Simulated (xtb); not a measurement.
# C3H7Si (SMILES C=C[SiH]C) at GFN2-xTB

We compute a geometry optimisation of C3H7Si. 

Program for the calculation: xtb 6.7.1.

7 further runs of the same task are left out: 7 set aside as unsound or not needed.

## 1. The molecule

C3H7Si: 11 atoms, total charge 0, spin state doublet. As SMILES, `C=C[SiH]C`. The shape is that of a GFN2-xTB optimisation. The run starts from this shape.

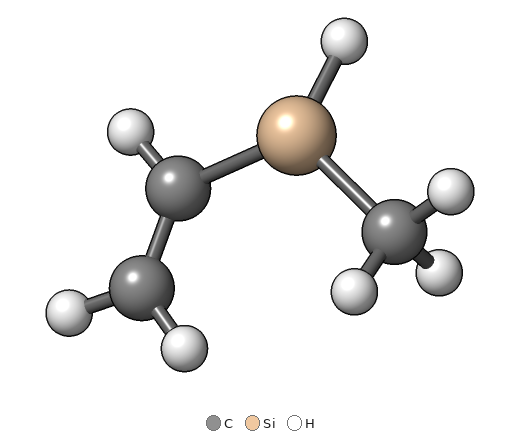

The structure, seen from a chosen angle (carbon grey, silicon light orange, hydrogen white).

## 2. A structure relaxation at GFN2-xTB

Contents of mol.coord:

```
$coord
     -0.254942951473      3.472315062216     -1.122005989235  c
     -0.635155847748      1.261524469016     -2.306524118673  c
      0.109112786436     -1.883641206504     -1.030732217416  si
      0.784500903377     -2.198016044597      2.469210640742  c
      0.408464301838      3.562133744920      0.800450191869  h
     -0.629335491284      5.260695174778     -2.020854220414  h
     -1.291778984272      1.322316958446     -4.246120115728  h
     -1.249354632774     -4.012172021499     -2.134577938594  h
      1.589127389982     -4.034130639067      2.914033273218  h
     -0.938967116804     -1.987632835143      3.572262676948  h
      2.108348539984     -0.763392662565      3.104876714544  h
$end
```

Launch:

```
xtb mol.coord -o vtight --gfn 2 -c 0 -u 1 -P 1 | tee xtb.out
```

The log of the run:

```text
* xtb version 6.7.1
[...]
          :  # basis functions                  29          :
[...]
          :  # electrons                        23          :
[...]
          :  Hamiltonian                  GFN2-xTB          :
[...]
          :  net charge                          0          :
          :  unpaired electrons                  1          :
[...]
   *** convergence criteria satisfied after 12 iterations ***
[...]
   *** GEOMETRY OPTIMIZATION CONVERGED AFTER 11 ITERATIONS ***
[...]
   *** convergence criteria satisfied after 3 iterations ***
[...]
         ::                     SUMMARY                     ::
         :::::::::::::::::::::::::::::::::::::::::::::::::::::
         :: total energy             -11.610126887182 Eh    ::
         :: gradient norm              0.000015928907 Eh/a0 ::
         :: HOMO-LUMO gap              1.910203927877 eV    ::
         ::.................................................::
         :: SCC energy               -11.802579455463 Eh    ::
         :: -> isotropic ES            0.011844383431 Eh    ::
         :: -> anisotropic ES          0.002937426126 Eh    ::
         :: -> anisotropic XC          0.009213598430 Eh    ::
         :: -> dispersion             -0.006124885017 Eh    ::
         :: repulsion energy           0.192452568282 Eh    ::
         :: add. restraining           0.000000000000 Eh    ::
         :: total charge               0.000000000000 e     ::
         :::::::::::::::::::::::::::::::::::::::::::::::::::::
[...]
        12        1.0000           -0.2700772              -7.3492 (HOMO)
        13                         -0.1998785              -5.4390 (LUMO)
[...]
     #   Z          covCN         q      C6AA      α(0)
     1   6 c        2.851    -0.095    30.379     9.034
     2   6 c        2.787    -0.130    31.300     9.164
     3  14 si       2.696     0.350   181.703    29.604
     4   6 c        3.650    -0.181    24.401     7.095
     5   1 h        0.926     0.016     2.789     2.612
     6   1 h        0.926     0.020     2.727     2.583
     7   1 h        0.925     0.020     2.727     2.583
     8   1 h        0.920    -0.074     4.743     3.406
     9   1 h        0.925     0.023     2.692     2.566
    10   1 h        0.925     0.022     2.705     2.572
    11   1 h        0.925     0.028     2.610     2.526
[...]
     #   Z sym  total        # sym  WBO       # sym  WBO       # sym  WBO
 ---------------------------------------------------------------------------
     1   6 c    3.961 --     2 c    1.825     5 h    0.982     6 h    0.977
                             3 si   0.166
     2   6 c    3.980 --     1 c    1.825     3 si   1.071     7 h    0.973
     3  14 si   3.063 --     2 c    1.071     4 c    0.901     8 h    0.876
                             1 c    0.166
     4   6 c    3.982 --     9 h    0.991    11 h    0.989    10 h    0.987
                             3 si   0.901
     5   1 h    1.000 --     1 c    0.982
     6   1 h    1.000 --     1 c    0.977
     7   1 h    1.000 --     2 c    0.973
     8   1 h    0.994 --     3 si   0.876
     9   1 h    0.999 --     4 c    0.991
    10   1 h    0.999 --     4 c    0.987
[...]
molecular dipole:
                 x           y           z       tot (Debye)
 q only:        0.140      -0.422      -0.123
   full:        0.037      -0.354       0.214       1.055
molecular quadrupole (traceless):
[...]
          | TOTAL ENERGY              -11.610126887182 Eh   |
          | GRADIENT NORM               0.000015928907 Eh/α |
          | HOMO-LUMO GAP               1.910203927877 eV   |
           -------------------------------------------------
[...]
```

Standard error:

```text
normal termination of xtb
```

It took 0.44 s on 1 thread of Intel Xeon at 2.50GHz (Skylake/Cascade Lake), shared host.

Step by step:

| step | energy from the first frame kept (eV) |
| --- | --- |
| 0 | 0.0000 |
| 1 | 0.0000 |
| 2 | 0.0000 |
| 3 | 0.0000 |
| 4 | 0.0000 |
| 5 | 0.0000 |
| 6 | -0.0001 |
| 7 | -0.0001 |
| 8 | -0.0001 |
| 9 | -0.0001 |
| 10 | -0.0001 |

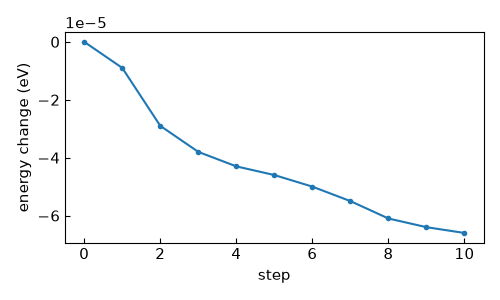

Energy along the run.

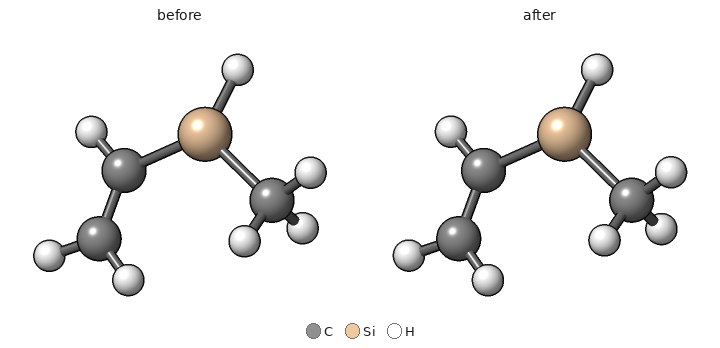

Before and after, at one scale.

After the run. Bond lengths: C1–C2 1.342 Å, C2–Si3 1.839 Å, Si3–C4 1.894 Å, C1–H5 1.077 Å, C1–H6 1.078 Å, C2–H7 1.084 Å, Si3–H8 1.458 Å, C4–H9 1.087 Å, C4–H10 1.089 Å, C4–H11 1.086 Å. Some angles: C1–C2–Si3 125.9°, C2–Si3–C4 118.8°, C1–C2–H7 117.6°, Si3–C2–H7 116.2°, C2–C1–H5 121.9°, C2–C1–H6 122.1°, C2–Si3–H8 116.4°, C4–Si3–H8 114.6°, Si3–C4–H9 111.3°, Si3–C4–H10 110.9°.

## 3. Results

At GFN2-xTB:

```
                      quantity          value
       total energy at the end   -11.61013 Eh
                 dipole moment         1.05 D
   HOMO energy (partly filled)       -7.35 eV
                   LUMO energy       -5.44 eV
             dispersion energy  -16.08 kJ/mol
mean polarisability (D4 model)     73.7 bohr³
```

What this shows: At the final geometry: Bond lengths: C1–C2 1.342 Å, C2–Si3 1.839 Å, Si3–C4 1.894 Å, C1–H5 1.077 Å, C1–H6 1.078 Å, C2–H7 1.084 Å, Si3–H8 1.458 Å, C4–H9 1.087 Å, C4–H10 1.089 Å, C4–H11 1.086 Å. Some angles: C1–C2–Si3 125.9°, C2–Si3–C4 118.8°, C1–C2–H7 117.6°, Si3–C2–H7 116.2°, C2–C1–H5 121.9°, C2–C1–H6 122.1°, C2–Si3–H8 116.4°, C4–Si3–H8 114.6°, Si3–C4–H9 111.3°, Si3–C4–H10 110.9°. The optimisation took 11 steps and changed the energy by -0.000 eV. Mulliken charges run from -0.18 on C4 to +0.35 on Si3.
